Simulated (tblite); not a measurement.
# Molecular dynamics, with input and output: C5H12P (charge −1)

- system: C5H12P, charge −1, SMILES CCC(C)(C)[PH-]
- method: GFN2-xTB Langevin dynamics, gas phase (tblite 0.8.0)

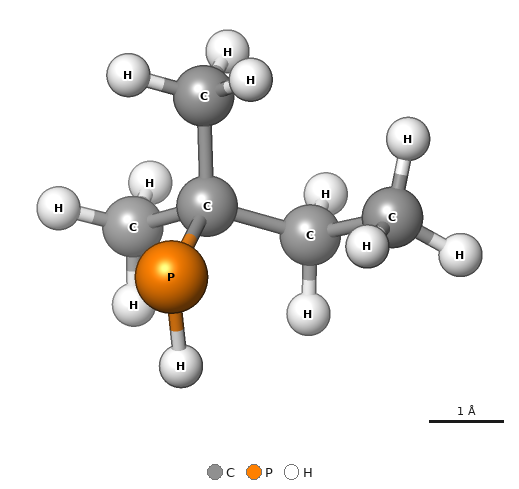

**Figure 1.** The input geometry (ball-and-stick view, seen at a tilt).

## The input
```
{"job": {"kind": "md", "xc": "GFN2-xTB", "basis": "xTB", "temperature": 400, "steps": 2000, "every": 50}, "charge": -1, "multiplicity": 1}
C      2.026851     0.019437    -0.439210
C      0.735147    -0.748094    -0.204490
C     -0.434196     0.135725     0.260597
C     -1.659303    -0.764757     0.437454
C     -0.759112     1.187325    -0.797376
P     -0.041969     1.040873     1.884647
H      2.878157    -0.658121    -0.526425
H      2.174284     0.680868     0.413184
H      1.969772     0.619929    -1.345515
H      0.912283    -1.498127     0.572299
H      0.439418    -1.279957    -1.121340
H     -1.457853    -1.536241     1.179751
H     -1.928609    -1.247461    -0.508890
H     -2.503813    -0.174344     0.785794
H      0.057737     1.899353    -0.885343
H     -0.940398     0.720660    -1.770913
H     -1.647909     1.740016    -0.497856
H      0.170753    -0.130765     2.551974
```

The first line tells a small driver script what to run in tblite; the rest is the geometry in Å.

Run on 1 CPU thread, shared host.

Launch command:
```bash
OMP_NUM_THREADS=1 python <driver script> task.json out
```

## The program's output
```
t/fs     T/K      E/eV
    0.0   339.3   -530.95536
   25.0   265.9   -530.46338
   50.0   199.7   -530.10423
   75.0   407.1   -530.22906
  100.0   381.0   -530.24113
  125.0   376.4   -530.13877
  150.0   350.3   -530.24070
  175.0   436.5   -530.09856
  200.0   432.1   -529.87025
  225.0   356.8   -529.58743
  250.0   398.1   -529.51022
  275.0   464.3   -530.20246
  300.0   451.3   -529.89349
  325.0   462.5   -530.10388
  350.0   478.3   -529.93334
  375.0   480.5   -529.92227
  400.0   555.3   -529.93361
  425.0   472.7   -529.84661
  450.0   324.8   -529.33133
  475.0   504.8   -530.00429
  500.0   596.5   -529.76386
  525.0   509.2   -529.71711
  550.0   425.8   -529.97592
  575.0   380.3   -529.61570
  600.0   563.7   -529.98890
  625.0   445.1   -529.84333
  650.0   519.2   -529.84938
  675.0   395.8   -529.62670
  700.0   577.9   -529.95726
  725.0   389.7   -529.82594
  750.0   481.6   -530.15897
  775.0   417.7   -529.91095
  800.0   441.9   -529.83482
  825.0   595.0   -530.05607
  850.0   534.1   -529.73052
  875.0   700.0   -529.85936
  900.0   625.6   -529.87312
  925.0   501.4   -529.81193
  950.0   497.8   -530.09500
  975.0   449.8   -529.91672
 1000.0   380.9   -530.09297
```

## Trajectory as extended XYZ (Å, eV, eV/Å), 12 of the 41 frames kept, from step=0 to step=40
```
18
Properties=species:S:1:pos:R:3:forces:R:3 step=0 time_fs=0.0 energy=-530.95536 temperature=339.3
C     2.0269    0.0194   -0.4392    0.0010   0.0015  -0.0020
C     0.7351   -0.7481   -0.2045    0.0006  -0.0009   0.0011
C    -0.4342    0.1357    0.2606    0.0001  -0.0005   0.0027
C    -1.6593   -0.7648    0.4375   -0.0039   0.0018  -0.0045
C    -0.7591    1.1873   -0.7974    0.0028  -0.0046   0.0028
P    -0.0420    1.0409    1.8846    0.0041  -0.0015   0.0019
H     2.8782   -0.6581   -0.5264   -0.0007  -0.0050   0.0048
H     2.1743    0.6809    0.4132   -0.0026   0.0009  -0.0005
H     1.9698    0.6199   -1.3455    0.0011   0.0053  -0.0048
H     0.9123   -1.4981    0.5723    0.0046  -0.0043   0.0011
H     0.4394   -1.2800   -1.1213   -0.0001   0.0033  -0.0032
H    -1.4579   -1.5362    1.1798    0.0007   0.0013  -0.0035
H    -1.9286   -1.2475   -0.5089   -0.0007  -0.0064   0.0015
H    -2.5038   -0.1743    0.7858   -0.0052   0.0019   0.0066
H     0.0577    1.8994   -0.8853    0.0041   0.0034  -0.0039
H    -0.9404    0.7207   -1.7709    0.0034  -0.0005  -0.0007
H    -1.6479    1.7400   -0.4979   -0.0076   0.0028  -0.0006
H     0.1708   -0.1308    2.5520   -0.0017   0.0015   0.0012
18
Properties=species:S:1:pos:R:3:forces:R:3 step=4 time_fs=100.0 energy=-530.24113 temperature=381.0
C     2.1620   -0.1820   -0.0110   -1.5237   0.5074   0.8476
C     0.7815   -0.8673   -0.0503   -0.2635  -1.1876   0.1917
C    -0.3669    0.1142    0.2132   -0.1161   0.6853  -0.6995
C    -1.6493   -0.6728    0.3115   -0.2461  -1.0875   0.7094
C    -0.4739    1.1006   -0.9840   -0.6487   1.0327   1.7204
P    -0.2659    1.1978    1.7713    0.4350  -0.0931  -0.0365
H     2.8378   -0.9735    0.3215    0.5574   0.7628  -0.6191
H     2.0747    0.6496    0.7793    0.0944  -1.3197  -0.7518
H     2.2963    0.3538   -0.9440    0.7476  -0.4557  -0.1056
H     0.8264   -1.7074    0.7024   -0.3272   0.9428  -0.0568
H     0.4806   -1.4785   -0.9830    0.8779   1.1500   0.5591
H    -1.3962   -1.5440    0.9939   -0.7607   0.6492  -0.8965
H    -1.9877   -0.9876   -0.6829    0.0577  -0.3928   0.1853
H    -2.4663   -0.1052    0.7787    0.3777  -0.0740  -0.1243
H     0.2312    1.9343   -0.8020   -0.5992  -0.2508  -0.1400
H    -0.3355    0.7453   -1.9537    0.8227  -1.2753  -1.4533
H    -1.5217    1.4538   -1.0371    0.4953   0.4099   0.5364
H    -0.4076    0.1016    2.5673    0.0197  -0.0037   0.1335
18
Properties=species:S:1:pos:R:3:forces:R:3 step=7 time_fs=175.0 energy=-530.09856 temperature=436.5
C     2.0675   -0.3656    0.1480   -1.3558  -2.2178   1.2088
C     0.6285   -0.9391    0.0357   -0.5843   1.4962  -0.2389
C    -0.4699    0.2423    0.1286    2.6414  -2.1658   0.5643
C    -1.7721   -0.5000    0.2888   -0.4586  -0.2537  -0.9918
C    -0.4808    1.0658   -1.1515    0.2606   0.1541   0.1426
P    -0.0541    1.2095    1.7863   -0.5655  -0.0798  -0.7961
H     2.7711   -1.2087    0.3369   -0.1343   0.6438  -0.5782
H     1.9653    0.1761    1.0768    0.5139   0.7894  -0.0614
H     2.2309    0.2066   -0.7358    0.5675   0.3037  -0.1496
H     0.2576   -1.5976    0.8191    0.9489  -0.2132   0.2538
H     0.5282   -1.4716   -0.9043   -0.2237  -0.1103  -0.4321
H    -1.9478   -1.0866    1.1670    0.4771   0.0477   0.8201
H    -2.0290   -1.1884   -0.5315    0.4449   0.0943  -0.3291
H    -2.4754    0.2715    0.2471   -1.6544   1.0385   0.1973
H     0.4777    1.5455   -1.4091   -0.1540  -0.1686   0.5827
H    -0.6827    0.4152   -2.0549   -0.5815   0.7938   0.9725
H    -1.1713    1.8760   -0.8721   -0.1115  -0.2864  -1.1054
H    -0.0418    0.0280    2.4902   -0.0307   0.1340  -0.0592
18
Properties=species:S:1:pos:R:3:forces:R:3 step=11 time_fs=275.0 energy=-530.20246 temperature=464.3
C     1.8761   -0.8957   -0.1173   -1.0873  -0.3681   1.7091
C     0.4005   -1.0966    0.2635   -0.9110   0.6544  -0.1013
C    -0.4805    0.1426    0.3181   -0.6765   1.8465  -1.3885
C    -2.0051   -0.1925    0.4953    1.3208   1.5133   0.6574
C    -0.3433    0.8819   -1.0637   -0.7233   1.0068   1.0343
P     0.2056    1.4643    1.5733   -0.1573  -0.2362  -0.0850
H     2.3025   -1.8138    0.2777    0.8434   0.1359  -0.0941
H     2.1196   -0.0244    0.4971    0.5399  -0.1590  -0.2592
H     2.1451   -0.7686   -1.1498   -0.3754   0.1001  -0.2967
H     0.2436   -1.4362    1.2669    0.9306  -0.6176   0.9067
H    -0.1113   -1.8254   -0.3259   -0.2225  -0.7094  -1.0596
H    -2.1056   -1.0016    1.2048   -0.3171  -0.3077  -0.1828
H    -2.4671   -0.3226   -0.4778   -0.0761  -0.5180   0.1285
H    -2.4392    0.7225    0.9518    0.0429  -0.5923  -0.2451
H     0.6827    1.2484   -1.0721   -0.0802  -0.3394  -0.6420
H    -0.6740    0.2381   -1.8833    0.5405   0.0294  -0.0206
H    -0.9686    1.8290   -1.1162    0.4425  -1.1102   0.3132
H    -0.5207    1.1671    2.7045   -0.0339  -0.3285  -0.3744
18
Properties=species:S:1:pos:R:3:forces:R:3 step=15 time_fs=375.0 energy=-529.92227 temperature=480.5
C     1.1732   -1.7947    0.3497   -1.5474  -0.4434   0.4719
C    -0.2298   -1.1535    0.4552   -0.1155  -1.3908   0.3990
C    -0.3966    0.3530    0.3069   -0.1433   0.3436  -1.9145
C    -1.9196    0.7151    0.4551    0.3915  -1.9765   1.5508
C    -0.0847    0.6986   -1.1715   -1.4853   1.8561   0.3755
P     0.6320    1.5154    1.3500    0.0162  -0.3505   0.7288
H     1.1338   -2.8610    0.1025   -0.2703   0.2679  -0.7336
H     1.7196   -1.8256    1.2507    0.4842   0.7208   1.2690
H     1.6219   -1.1606   -0.3296    1.5384   0.5355  -1.5132
H    -0.6433   -1.4506    1.3906   -0.3956  -0.1022   1.2647
H    -0.8558   -1.7268   -0.2578    0.0033   0.6360  -0.3363
H    -2.1009    0.5395    1.5336   -0.0666   0.5665  -0.1173
H    -2.5651   -0.1138    0.0301    0.4636   1.3186  -0.4828
H    -2.1488    1.7593    0.2338   -0.0199  -0.6436  -0.2980
H     0.8352    0.5603   -1.6765    1.4899   0.1431   0.5857
H    -0.7354    0.1617   -1.8016   -1.3853  -0.9836  -0.7205
H    -0.4321    1.7651   -1.2632    0.8231  -0.6653  -0.1863
H     0.0761    1.0349    2.5327    0.2191   0.1679  -0.3429
18
Properties=species:S:1:pos:R:3:forces:R:3 step=18 time_fs=450.0 energy=-529.33133 temperature=324.8
C     0.7659   -1.8472    0.6973    0.5169   1.8616   3.2662
C    -0.5337   -1.1152    0.6120    0.3272   0.9126   0.7972
C    -0.3022    0.4181    0.0969   -3.2183  -1.1887   5.2585
C    -1.8214    0.9935    0.0056    3.4969   1.2832  -0.7877
C     0.4321    0.3972   -1.1067    1.0016   1.8033  -4.4898
P     0.6137    1.4861    1.3895   -0.0580  -0.2298   0.1680
H     0.6105   -2.8110    1.0719   -0.1111  -1.6792   0.3477
H     1.2557   -1.2612    1.5086    0.2665  -0.4521  -0.0759
H     1.4707   -1.8246   -0.0493    0.8522   0.0044  -2.2225
H    -1.0690   -1.4234    1.6319    0.6465   1.5351  -1.9738
H    -1.0234   -1.5546   -0.1898   -1.8197  -0.8356  -1.4423
H    -2.3032    0.7726    0.9037   -0.5620   0.1247   1.3054
H    -2.3266    0.5699   -0.7863   -1.0872  -1.3288  -1.7908
H    -1.7648    2.0805   -0.2539   -0.0293  -0.6897   0.7628
H     1.4971    0.2472   -1.2138    0.5336  -0.1573   1.3443
H     0.0787   -0.2699   -1.8894   -0.8391  -0.3940  -0.1942
H     0.3368    1.4353   -1.5426   -0.0627  -0.5919   0.1127
H    -0.2486    1.1833    2.4287    0.1460   0.0223  -0.3860
18
Properties=species:S:1:pos:R:3:forces:R:3 step=22 time_fs=550.0 energy=-529.97592 temperature=425.8
C     0.4925   -1.7537    1.3838   -2.1618   1.8594   2.5734
C    -0.5800   -1.0387    0.5264    0.1525  -1.6961   0.8768
C    -0.1953    0.3137    0.0461    0.0747   1.3825  -2.8721
C    -1.3833    0.8776   -0.8163   -0.2487  -0.2925  -0.6709
C     0.9687    0.3355   -0.9605    0.9793   0.5124   0.3539
P     0.2814    1.5136    1.4604    1.0555  -0.5942  -0.5646
H    -0.0206   -2.5240    1.9577    0.2304  -0.5932  -0.3469
H     0.8198   -1.0569    2.2079   -0.3390  -0.0633  -0.8360
H     1.3675   -2.0470    0.9511    1.7939  -1.0459  -1.5742
H    -1.4028   -0.8579    1.2610    0.1241  -0.3805  -0.8085
H    -0.8791   -1.7902   -0.2901    0.0646   1.1646   0.7495
H    -2.2839    1.0081   -0.2283   -0.3327  -0.4212   0.2050
H    -1.6590    0.2207   -1.7667    0.7113   1.0554   1.7912
H    -1.1677    1.9035   -1.1442    0.3059  -0.4199  -0.1829
H     1.7790   -0.1655   -0.4383    0.4862   0.2010  -0.1754
H     0.8462   -0.1534   -1.9203   -0.5739  -0.4200  -0.0895
H     1.2849    1.3899   -1.2251   -0.3830  -1.0380   0.6689
H    -1.0025    1.6216    1.4711   -1.9391   0.7896   0.9024
18
Properties=species:S:1:pos:R:3:forces:R:3 step=25 time_fs=625.0 energy=-529.84333 temperature=445.1
C     0.2254   -1.5917    1.6601    2.2873   0.9208   1.6011
C    -0.4993   -1.1165    0.4163   -0.9831   0.8768   1.4039
C    -0.1543    0.3981   -0.0235    1.4633  -2.2663  -0.0553
C    -1.2854    0.8914   -0.9225    1.6030   0.7878   1.3841
C     1.1149    0.1558   -0.9013    0.2313  -2.2415   0.9524
P     0.2125    1.5212    1.4494   -1.0912   0.7065  -0.8513
H     0.1034   -2.6374    1.9936   -0.4807   0.3495  -0.4872
H     0.1225   -0.9353    2.5878   -0.5005  -0.6109  -1.3252
H     1.3416   -1.4814    1.4857   -0.9691  -0.2472  -0.0878
H    -1.5636   -1.0497    0.6404   -0.3486  -0.1642   0.2896
H    -0.4135   -1.9588   -0.2690    0.3443   0.5411  -0.8773
H    -2.1779    1.0701   -0.3859   -0.7674   0.4807   0.6985
H    -1.4707    0.1683   -1.6149   -0.5934  -2.1277  -2.1448
H    -0.9164    1.7561   -1.4296   -0.0958   0.8288  -0.2222
H     1.9683   -0.3423   -0.2754   -1.5042   0.9053  -0.8613
H     0.7571   -0.6351   -1.6085    0.7340   0.6568  -0.0462
H     1.5714    0.9680   -1.4129   -0.0831   0.7976  -0.2603
H    -0.6878    2.4174    0.8192    0.7539  -0.1940   0.8892
18
Properties=species:S:1:pos:R:3:forces:R:3 step=29 time_fs=725.0 energy=-529.82594 temperature=389.7
C     0.5358   -1.6956    1.3975    1.3885  -1.6197  -1.3935
C    -0.5318   -1.0666    0.6032   -2.1487   0.4825  -1.2382
C    -0.1477    0.2958   -0.0460   -3.0300   1.3220   2.3908
C    -1.5256    0.8829   -0.6462    2.2800  -0.8682  -0.8784
C     0.8939    0.1490   -1.0583    0.6582  -3.0029   1.3268
P     0.2498    1.6046    1.4409    0.8396  -0.5797  -0.9726
H     0.1320   -2.6040    1.8334    0.1318  -0.1587   0.4759
H     0.8564   -0.9830    2.1448    0.4959  -0.0942  -0.1264
H     1.3392   -2.0726    0.6269   -0.7941   0.8598   1.7455
H    -1.4236   -0.9060    1.2497    0.5389   0.3102  -0.0270
H    -0.9796   -1.7974   -0.1687    0.8943   0.7736   0.3809
H    -2.2084    0.9532    0.1715   -0.6066  -0.2396   0.0291
H    -1.8830    0.2954   -1.5793    0.3080   0.7534   1.5550
H    -1.2347    1.8873   -0.9209   -0.3389   0.2312  -0.3964
H     1.7520   -0.3934   -0.5434   -0.8022   0.4621  -1.0225
H     0.3772   -0.4455   -1.7834    0.4168  -0.9080  -0.9884
H     1.2625    0.9753   -1.5166    0.8509   2.6508  -0.9281
H     1.6308    1.8463    1.1154   -1.0824  -0.3747   0.0674
18
Properties=species:S:1:pos:R:3:forces:R:3 step=33 time_fs=825.0 energy=-530.05607 temperature=595.0
C     0.2922   -1.8634    1.3727    0.5803  -1.0534   0.2733
C    -0.7020   -0.9667    0.6504   -0.5821   1.1652   2.1024
C    -0.1998    0.3491    0.0203    0.7524   0.5730   0.7539
C    -1.4059    1.0147   -0.5794    0.3477  -0.3437  -0.7696
C     0.8215    0.2022   -1.1476    0.2685  -2.0056   1.2571
P     0.4642    1.5669    1.3772   -0.1743  -0.3192  -0.3734
H    -0.0563   -2.9455    1.2368    0.6866   1.2020   0.2809
H     0.4917   -1.7009    2.4699   -0.7014   0.0847  -1.0799
H     1.2700   -1.7031    0.9027   -0.1535  -0.4395  -0.0033
H    -1.5469   -0.7001    1.4204    1.2574  -0.2856  -1.3655
H    -1.1384   -1.5270   -0.1346   -0.6308  -0.6956  -0.8713
H    -2.1214    1.1528    0.1776   -1.0109   0.4091   0.8510
H    -1.8515    0.3775   -1.3683    0.2101   0.5192  -0.0426
H    -1.0115    1.9654   -0.9052   -0.5935   0.3158  -0.5043
H     1.8499    0.4795   -0.9041   -0.2355   0.2498   0.3608
H     0.8744   -0.9186   -1.2658   -0.0839   1.0065  -0.9443
H     0.5273    0.7938   -2.0011   -0.1470  -0.4248  -0.2645
H     0.7039    0.5133    2.1734    0.2099   0.0420   0.3392
18
Properties=species:S:1:pos:R:3:forces:R:3 step=36 time_fs=900.0 energy=-529.87312 temperature=625.6
C     0.3271   -2.0062    1.2431    0.4181   0.2532   0.7255
C    -0.6853   -1.0316    0.6418   -1.0068  -0.2172  -2.0758
C    -0.2314    0.3997    0.0744   -0.1741  -0.6558   0.0122
C    -1.4439    1.0833   -0.5946   -0.4503  -1.9902   1.8490
C     0.7887    0.1952   -1.0144    0.7661  -3.2078   0.2752
P     0.4550    1.5935    1.4227    0.1258  -0.4256  -0.2909
H    -0.0419   -2.9527    1.6508   -1.1476   0.6485   0.9469
H     0.9867   -1.4886    1.9580   -0.5324  -0.1638  -0.0532
H     0.9747   -2.5141    0.5694    0.9374   0.6293  -1.6609
H    -1.5784   -0.8612    1.2344    0.3383   0.1488   0.9588
H    -1.1943   -1.5959   -0.2361    0.9060   0.6367   0.5148
H    -2.0644    1.4243    0.2410   -0.5641  -0.5015  -0.3244
H    -1.8807    0.3224   -1.2576   -0.4763   0.4681   0.1923
H    -1.2291    1.9581   -1.1044    0.9286   1.3629  -1.1282
H     0.9549    1.0451   -1.5840    0.6636   1.6183  -0.5539
H     1.6693   -0.2544   -0.5416    0.4557   0.8698   0.0287
H     0.6142   -0.6328   -1.7630   -0.9742   0.5090   0.3928
H     1.6913    1.6530    0.8264   -0.2138   0.0173   0.1912
18
Properties=species:S:1:pos:R:3:forces:R:3 step=40 time_fs=1000.0 energy=-530.09297 temperature=380.9
C     0.3099   -1.8827    1.0931    1.3278  -0.2850   1.4118
C    -0.7890   -0.8968    0.7826    1.1871   1.5660   1.3704
C    -0.2911    0.3914    0.0671   -0.1222  -0.6368   0.1274
C    -1.5361    1.1184   -0.4216   -1.3929   0.2590   1.9940
C     0.5239   -0.0774   -1.1443    1.7488   1.0523   2.1240
P     0.7037    1.5580    1.3936   -1.4233  -1.0412  -0.3737
H    -0.1390   -2.7468    1.6712    0.7239   0.7094  -0.6231
H     1.1120   -1.3645    1.7522   -1.4422  -0.6831  -0.7638
H     0.9055   -2.2335    0.2392   -0.6821  -0.2146   0.1148
H    -1.0971   -0.5132    1.7819   -0.4427  -0.4233  -0.5559
H    -1.5980   -1.3367    0.2402   -0.5397  -0.3374  -0.3197
H    -2.4452    0.9601    0.2682    1.3799   0.3207  -0.4107
H    -1.9305    0.8577   -1.3537   -0.1185  -1.1087  -1.7588
H    -1.3860    2.1694   -0.5034    0.3347   0.9158   0.3403
H     0.7574    0.7746   -1.7244    0.4553   0.9865  -0.7088
H     1.4727   -0.4823   -0.7249   -0.4523   0.2625  -0.5867
H     0.0809   -0.7796   -1.7722   -1.0940  -1.3038  -0.6856
H     1.7978    1.7700    0.6683    0.5523  -0.0384  -0.6959
```

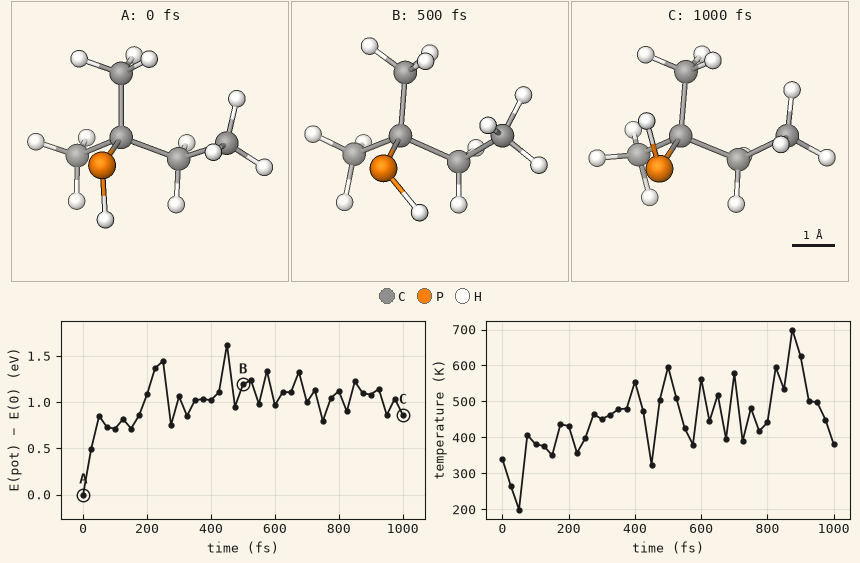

**Figure 2.** Frames of the molecular dynamics (ball-and-stick, seen at a tilt) above the curves, on which the letters mark them. The trajectory kept here has 41 frames over 1000 fs. The temperature starts at 339 K, ranges from 200 to 700 K and averages 497 K over the second half. The potential energy ends 0.862 eV above its first value. After an unweighted best fit of the last frame on the first, the root-mean-square displacement is 0.94 Å, and H16 has moved furthest (2.06 Å).

## Key numbers

```json
{"quantity": "outcome", "value": "finished"}
{"quantity": "mean temperature over the second half", "value": "497 K"}
{"quantity": "trajectory", "value": "41 frames kept, 1000 fs"}
{"quantity": "wall time", "value": "38 s"}
{"quantity": "peak memory", "value": "0.19 GiB"}
```
